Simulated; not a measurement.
# Single-point calculation, with input and output: Na3H2

Na3H2 (P-3m1, 5 atoms in the cell), computed with DFT PBE, scalar-relativistic, plane waves, PAW, no spin polarisation.

The structure was built on a prototype by a generator; it need not be a known phase. It belongs to a series of runs on one base structure; here: anti-A-type sesquioxide type (P-3m1, No. 164). Figures and captions count atoms from 1; the log counts them from 0 in places.

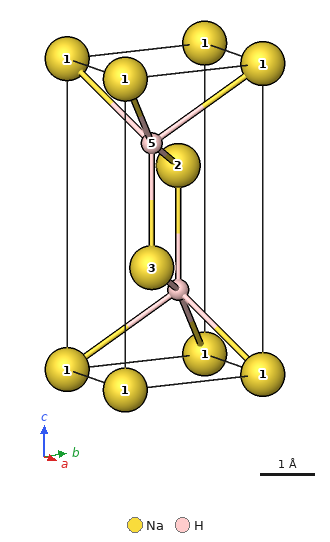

The structure (ball-and-stick view of the cell of the calculation, seen slightly off an axis; atoms are numbered from 1 in the order of the input).

**Summary**

```tsv
quantity	value
outcome	converged
space group (tolerance 0.01 Å)	P-3m1 (164)
electrons treated	29
free energy	−4489.9857 eV
Fermi energy	4.996 eV
gap on the k-point mesh	none (metallic)
pressure	5.80 GPa
largest force (length of the vector)	0.262 eV/Å
hardware	1 thread of Arm Neoverse N1, 24 GiB of memory available, shared host
wall time	2.9 s
peak memory	0.3 GiB
```

**Remarks**

The cell is under a pressure of 5.8 GPa at this level, so it is not at its equilibrium volume.

**Input**
```yaml
crystal:
  lattice:
    - [3.7775634686, 0.0, 0.0]
    - [-1.8887817343, 3.2714659282, 0.0]
    - [0.0, 0.0, 5.8772751428]
  atoms:
    - { symbol: Na, position: [0.0, 0.0, 0.0] }
    - { symbol: Na, position: [0.3333333333, 0.6666666667, 0.645] }
    - { symbol: Na, position: [0.6666666667, 0.3333333333, 0.355] }
    - { symbol: H, position: [0.3333333333, 0.6666666667, 0.245] }
    - { symbol: H, position: [0.6666666667, 0.3333333333, 0.755] }
basis:
  ecutwfc: 420
kpoints:
  mp_grid: { grid: [6, 6, 4] }
hamiltonian:
  xc: pbe
scf:
  occupations: { method: gaussian, width: 0.1 }
  lower_state_search: "off"
output:
  forces: true
  stress: true
  eigenvalues: true
```

Command:
```bash
dft run input.yaml --threads 1 --pin off --max-ram 2560MiB --backend cpu --events-out ev --progress --plain --runs-dir out
```

**The program's output**
```
Engine: dft, aarch64-unknown-linux-gnu
Pseudopotentials: kind: paw
Pseudopotential: Na, paw, valence charge 9, recommended cutoff 420 eV (normal), Na.paw
Pseudopotential: H, paw, valence charge 1, recommended cutoff 420 eV (normal), H.paw
Functional definition: PBE
  parameter kappa = 0.804
  parameter beta = 0.06672455060314922
  exchange = pbe_x(kappa = kappa, mu = beta*pi^2/3)
  correlation = pbe_c(beta = beta)
Crystal: 5 atoms, lattice volume = 72.632 Å³
Basis set: ecut = 420 eV, 1423 PW (Γ), exchange–correlation on 54×54×80 points (8 copies of the dense FFT grid, shifted against one another)
Bands: 20, of which v1, the nominal top of the filled ones, is band 15 counted from 1 (14 counted from 0)
Symmetry: 12 space group operations
Space group: P-3m1 (ITA 164), of the structure as read, at distance tolerance 4.2e-5 Å
k-points: 24 of 144
Non-local potential: Na, projectors of the file, l = 0: 3, l = 1: 2, l = 2: 1
Non-local potential: H, projectors of the file, l = 0: 2, l = 1: 1
PAW form: soft (Blöchl's): semilocal exchange-correlation on the pseudo side does not see the compensation charge
PAW one-centre angular grid: Na, 110 points (default); XC on 64 Gauss nodes
PAW one-centre angular grid: H, 110 points (default); XC on 64 Gauss nodes
Initial density: superposition of atomic densities (neutral atoms: chi_scale 0, normalization atom), corrected by the library's trained network
Initial wavefunctions: pseudopotential atomic-orbital guess
Functional: x = pbe(κ = 0.804, μ = 0.2195149727645171), c = pbe(β = 0.06672455060314922)
SCF iter   1: F=—  HF=-4490.006301 eV  |F-HF|=—  |Δ(HF+E_count)|=         —  Δρ=7.57e-3  dr2=6.51e-2  ethr=1.77e-3  ⟨swp⟩=5.4  Hψ=2120  notcnv=0
preconditioner: auto → Kerker (q_TF=auto, 2.341 Å⁻¹)  [metal: Δε(μ)=0.070 eV  Ē_g=7.577 eV  σ=0.100 eV  W_gap=0.38  n_scr=22 (ndim 8)  ℏωp=9.7 eV  f_vac=0.000  D(μ)=1.97/eV (n_scr^D=22)]
SCF iter   2: F=—  HF=-4489.992656 eV  |F-HF|=—  |Δ(HF+E_count)|=   1.36e-2  Δρ=4.54e-3  dr2=2.78e-2  ethr=2.25e-4  ⟨swp⟩=1.0  Hψ=672  notcnv=0
SCF iter   3: F=—  HF=-4489.985685 eV  |F-HF|=—  |Δ(HF+E_count)|=   6.97e-3  Δρ=1.38e-3  dr2=1.68e-3  ethr=9.58e-5  ⟨swp⟩=2.0  Hψ=512  notcnv=0  defer=3
SCF iter   4: F=—  HF=-4489.985741 eV  |F-HF|=—  |Δ(HF+E_count)|=   5.59e-5  Δρ=5.87e-4  dr2=2.51e-4  ethr=5.80e-6  ⟨swp⟩=2.0  Hψ=780  notcnv=0  defer=3
SCF iter   5: F=—  HF=-4489.985654 eV  |F-HF|=—  |Δ(HF+E_count)|=   8.74e-5  Δρ=1.86e-4  dr2=1.97e-5  ethr=8.65e-7  ⟨swp⟩=2.2  Hψ=759  notcnv=0  defer=3
SCF iter   6: F=—  HF=-4489.985678 eV  |F-HF|=—  |Δ(HF+E_count)|=   2.37e-5  Δρ=4.76e-5  dr2=3.10e-6  ethr=6.80e-8  ⟨swp⟩=2.0  Hψ=651  notcnv=0  defer=3
SCF iter   7: F=—  HF=-4489.985678 eV  |F-HF|=—  |Δ(HF+E_count)|=   5.92e-9  Δρ=1.35e-5  dr2=2.79e-7  ethr=1.07e-8  ⟨swp⟩=2.0  Hψ=515  notcnv=0  defer=3
SCF iter   8: F=-4489.985678 eV  HF=-4489.985678 eV  |F-HF|=4.35e-8  |Δ(HF+E_count)|=   7.47e-8  Δρ=6.41e-6  dr2=5.46e-8  ethr=3.45e-10  ⟨swp⟩=7.7  Hψ=1973  notcnv=0
SCF 1 converged in 8 iterations: F = -4489.985678 eV  dr2 = 5.46e-8
  greatest PAW one-centre occupation: 0.999 electrons in one spin orbital (limit 2), on the Na atom at site 2 (counted from 0), in its partial waves of l = 0
```

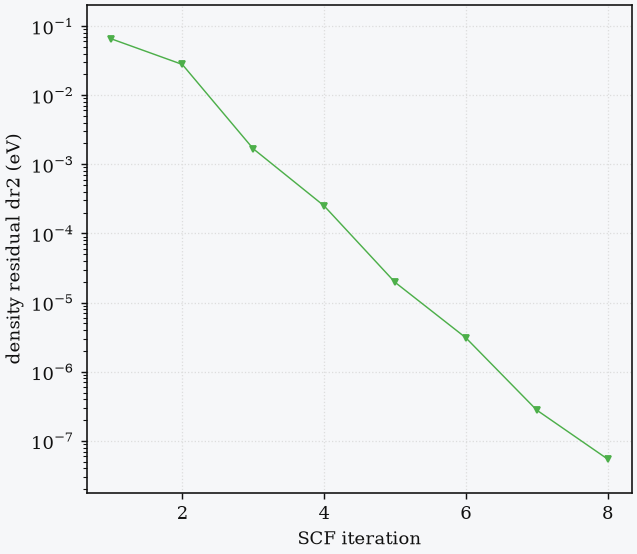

Convergence of the self-consistent field: density residual dr2 against the SCF iteration. The residual falls at every step.

```
SCF converged after 8 iterations
Free energy (F): -4489.985678 eV
Harris-Foulkes:  -4489.985678 eV  (|F-HF|=4.35e-8)
Internal energy: -4489.975519 eV  (E = F + TS)
E sigma→0 (E₀):  -4489.980598 eV
Entropy (-TS):   -0.010159 eV (-2.032 meV/atom)
Fermi energy:    4.996185 eV
--- Per-component energies (eV) ---
  E_band       = -658.630957
  E_kinetic    = 391.051650
  E_local      = -3911.594531  (includes V_loc(G=0)·N_el)
  E_nonlocal   = 349.062281
  E_hartree    = 1403.788932
  E_xc         = -135.824970
  E_vxc        = -174.767772  (∫ρ·V_xc dr)
  E_paw        = -790.150968  (= ΣΔE_a)
  E_vpaw       = -119.957523  (= ΣTr[D̂ρ^β])
  E_aug_tail   = -0.002265  (compensation charges beyond the density's cutoff)
  E_ewald      = -1796.305649
  E_smearing   = -0.010159  (= −TS)
  E_closure    = 0.000000  (closes the sum)
  Σ components = -4489.985678   (vs F -4489.985678, Δ=0.00e0)
--- Forces (eV/Å), atoms counted from 1 ---
  atom   1  Na     0.00000000     0.00000000     0.00000000
  atom   2  Na     0.00000000    -0.00000000     0.16422103
  atom   3  Na     0.00000000     0.00000000    -0.16422103
  atom   4  H     -0.00000000    -0.00000000    -0.26220229
  atom   5  H      0.00000000     0.00000000     0.26220229
  max |Σ_I F_I| component: 4.63e-18 eV/Å
--- Stress (GPa, compression-positive) ---
        6.109934       0.000000       0.000000
       -0.000000       6.109934       0.000000
        0.000000       0.000000       5.179684
  P = ⅓ Tr σ = 5.7999 GPa (57.999 kbar)
--- Band table (eV; the first three rows and the last of 24) ---
  k-point 0: bands = ["-48.9171", "-48.6119", "-48.5697", "-20.8519", "-20.8351", "-20.8351", "-20.6305", "-20.5387", "-20.5387", "-20.4903", "-20.4409", "-20.4409", "-2.0076", "0.3722", "4.3688", "9.0049", "10.5639", "12.2552", "12.2552", "12.5307"]
  k-point 1: bands = ["-48.9171", "-48.6121", "-48.5695", "-20.8534", "-20.8353", "-20.8353", "-20.6222", "-20.5376", "-20.5376", "-20.4974", "-20.4418", "-20.4418", "-1.7696", "-0.1789", "5.2110", "8.4555", "10.7376", "12.3027", "12.3027", "12.5603"]
  k-point 2: bands = ["-48.9171", "-48.6123", "-48.5693", "-20.8548", "-20.8355", "-20.8355", "-20.6130", "-20.5364", "-20.5364", "-20.5056", "-20.4428", "-20.4428", "-1.1405", "-1.0554", "6.9006", "6.9365", "11.0377", "11.7034", "12.3650", "12.3650"]
  k-point 23: bands = ["-48.9155", "-48.5896", "-48.5896", "-20.8639", "-20.8639", "-20.8486", "-20.6147", "-20.6147", "-20.5722", "-20.4486", "-20.4486", "-20.4340", "0.6891", "0.6891", "5.2391", "6.0208", "6.0208", "6.1667", "11.7323", "11.7323"]
```

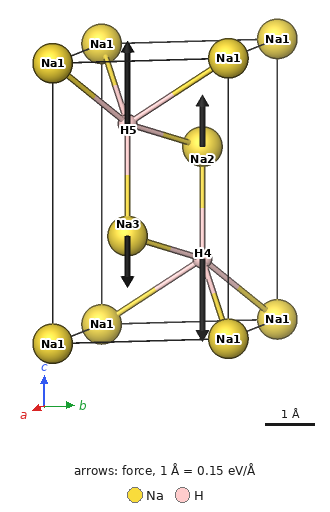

Forces on the atoms as black arrows (ball-and-stick view of the cell of the calculation, seen slightly off an axis; atoms are numbered from 1 in the order of the input). The largest act on H4, H5 (0.26 eV/Å); Na2, Na3 (0.16 eV/Å). The geometry is not a stationary point of this energy.

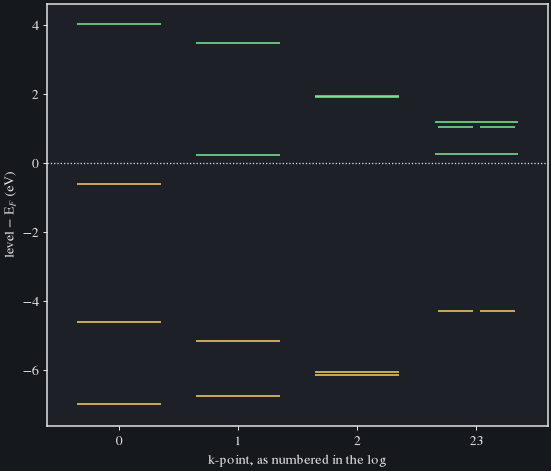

Kohn–Sham levels near the Fermi level (dotted) at the few k-points that the log prints; levels within 0.02 eV of each other stand side by side. The system is metallic on the full mesh.
